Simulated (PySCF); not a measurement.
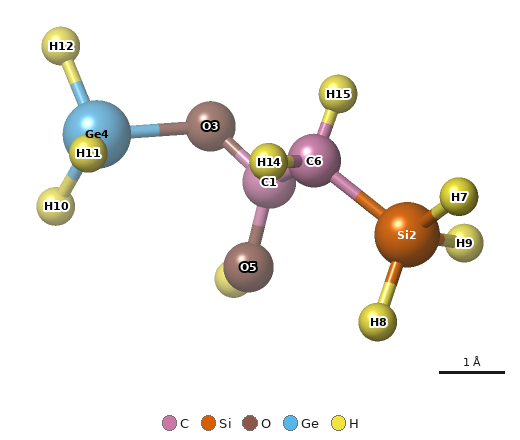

Fig. 1: The structure (ball-and-stick view, seen at a tilt; atoms are numbered from 1 in the order of the input). Sticks mark near contacts.

C₂H₉GeO₂Si: EPR calculation

C₂H₉GeO₂Si, multiplicity 2, computed with UKS B3LYP, IGLO-III on C O Si, def2-TZVP-core on Ge, pcH-1 on H, non-relativistic, mean-field spin-orbit, GIAO (PySCF 2.14.0).

Input file
```
{"job": {"kind": "epr"}, "charge": 0, "multiplicity": 2}
C      0.148193    -0.327039    -0.593531
Si     2.354325     0.784971     0.796543
O     -0.980298    -0.295696    -1.328653
Ge    -2.615334    -0.624114    -0.590253
O      0.306283    -1.438177     0.192724
C      0.622582     0.926470     0.053351
H      2.849171     2.155061     1.140110
H      2.369893    -0.048574     2.033494
H      3.291992     0.190286    -0.204729
H     -2.788030    -2.144473    -0.430756
H     -2.718471     0.088498     0.769406
H     -3.594365    -0.054730    -1.621610
H      0.201007    -2.219342    -0.364806
H     -0.076042     1.247143     0.858208
H      0.618469     1.734143    -0.695308
```

The first line tells a small driver script what to run in PySCF; the rest is the geometry in Å.

Hardware: 1 CPU thread, shared host.

Run as:
```bash
OMP_NUM_THREADS=1 python <driver script> task.json out
```

What the program printed
```
UKS, coarse grid
  cycle   1  E = -2598.49867575  |g| = 1.48e+00
  cycle   2  E = -2598.12392504  |g| = 1.45e+00
  cycle   3  E = -2598.61886077  |g| = 5.45e-01
  cycle   4  E = -2598.70629407  |g| = 1.76e-01
  cycle   5  E = -2598.71384046  |g| = 5.35e-02
  cycle   6  E = -2598.71471912  |g| = 2.12e-02
  cycle   7  E = -2598.71485019  |g| = 2.43e-03
  cycle   8  E = -2598.71485137  |g| = 1.13e-03
  cycle   9  E = -2598.71485196  |g| = 4.72e-04
UKS, final grid
  cycle   1  E = -2598.71490159  |g| = 6.26e-04
  cycle   2  E = -2598.71490134  |g| = 9.66e-04
  cycle   3  E = -2598.71490177  |g| = 1.28e-04
  cycle   4  E = -2598.71490178  |g| = 4.33e-05
  cycle   5  E = -2598.71490178  |g| = 1.31e-05
E = -2598.71490178 Eh   <S^2> = 0.7532 (exact 0.7500)
g shifts (ppm)      1          2          3
  rmc          -202       -202       -202
  gc             -1         43          3
  oz_so         281       1501       3277
  total          77       1341       3078
hyperfine (MHz)  atom isotope    a_iso     a_fc   dipolar eigenvalues
    0   13C     280.81     280.94    -72.21    -70.82    143.03
    1  29Si     -12.11     -12.12     -1.69      0.71      0.98
    2   17O    -121.34    -121.43    -16.73      8.23      8.50
    3  73Ge     -39.81     -40.36     -8.85      4.26      4.59
    4   17O      -4.65      -4.67    -34.08     16.44     17.64
    5   13C      26.05      26.06     -3.45     -2.31      5.76
    6    1H      -1.18      -1.18     -1.15     -0.88      2.03
    7    1H      -0.33      -0.33     -1.56     -1.39      2.96
    8    1H      -0.74      -0.74     -2.37     -2.11      4.47
    9    1H      -1.30      -1.32     -2.28     -0.91      3.19
   10    1H      14.74      14.72     -2.54     -0.90      3.44
   11    1H       1.81       1.79     -2.10     -0.81      2.92
   12    1H      28.11      28.11    -10.29     -7.59     17.88
   13    1H     102.35     102.34     -3.92     -2.78      6.70
   14    1H      22.90      22.90     -5.63     -4.69     10.32
```

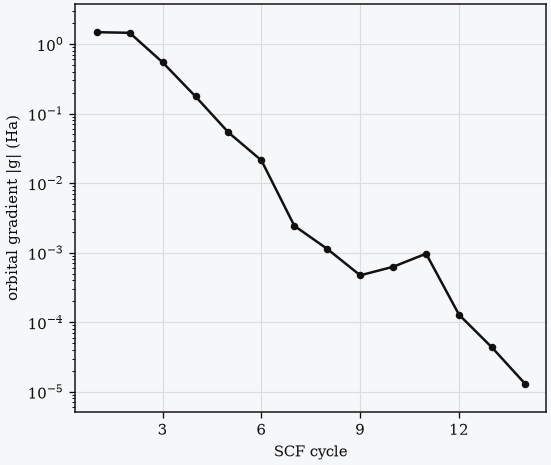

Fig. 2: Convergence of the self-consistent field: orbital gradient |g| against the SCF cycle. All cycles printed in the log are drawn one after another.

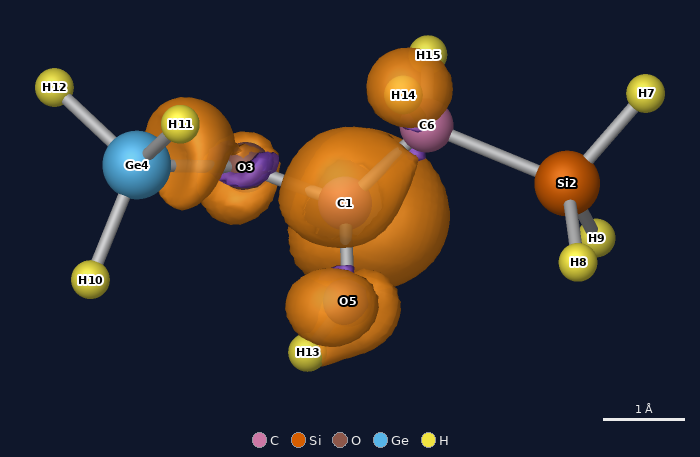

Fig. 3: Isosurfaces of the spin density (α minus β) at +0.02 (orange) and −0.02 e/Å³ (purple), seen face on. The unpaired spin (1 electron) lies mostly on C1 (about 0.6), O5 (about 0.1), O3 (about 0.1) and Ge4 (about 0.1), in electrons by Hirshfeld's partition.

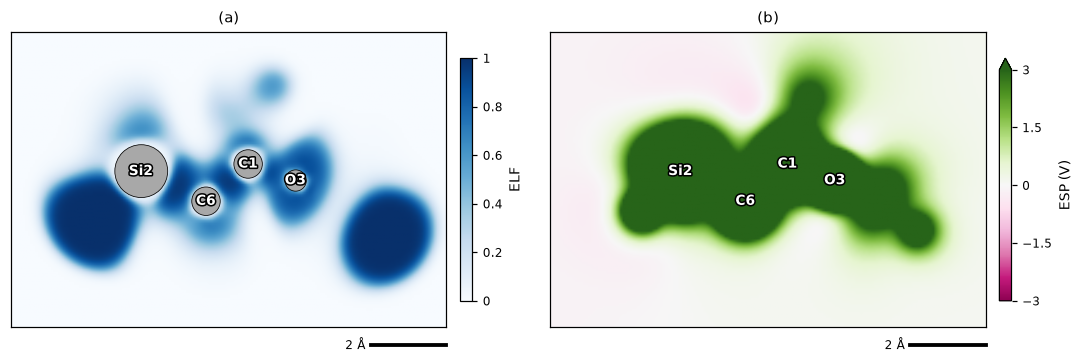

Fig. 4: (a) electron localisation function; (b) electrostatic potential on the plane of atoms C1, C6 and Si2. Grey discs, where drawn, cover atomic cores. C–Si (1.89 Å): the ELF peaks at about 0.95 between the atoms (localised, shared-pair bonding).

Key numbers

```tsv
quantity	value
outcome	converged
total energy	−2598.714902 hartree
⟨S²⟩	0.753
isotropic g	2.0038
wall time	4.3 min
peak memory	1.7 GiB
```

Hardware: one thread of Arm Neoverse V1. The machine was shared with other jobs.
